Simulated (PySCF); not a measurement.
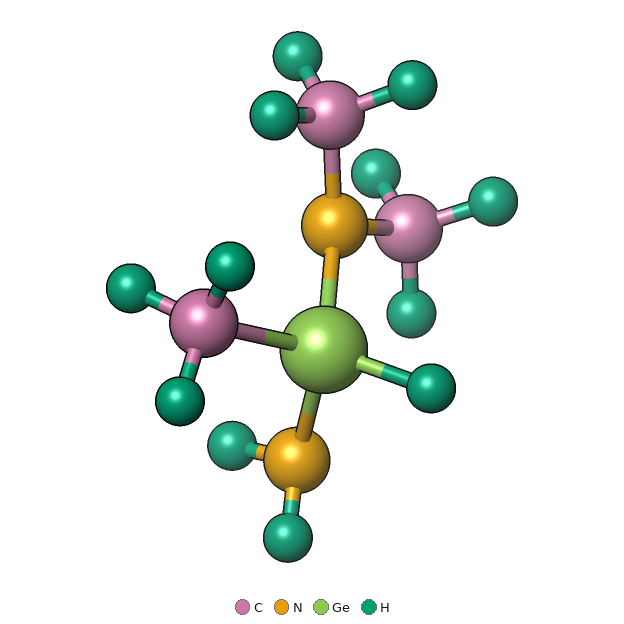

The geometry was computed by an optimisation with GFN2-xTB. No frequency run is at hand to confirm it as a minimum. Method: PBE0/def2-SVPD, gas phase (PySCF 2.14.0). Excitations: vertical, linear response.

**Estimate the lowest vertical singlet excitation.**

5.61 eV.

**Estimate the dipole moment.**

1.11 D.

**Estimate the HOMO energy (Kohn–Sham orbital).**

−6.06 eV.

**What is the brightest of the 6 lowest singlets?**

6.51 eV.

The geometry is semi-empirical. Around Ge such bond lengths and angles can be off by a tenth of an ångström or more and by several degrees, and values that hang on the shape move with them.

Timing: the TDDFT PBE0/def2-SVPD run behind this (18 atoms in its input) took 42 s of wall time on one thread of Intel Xeon Platinum 8488C, with a peak memory of 0.91 GiB. The host was shared, so the time is rough.
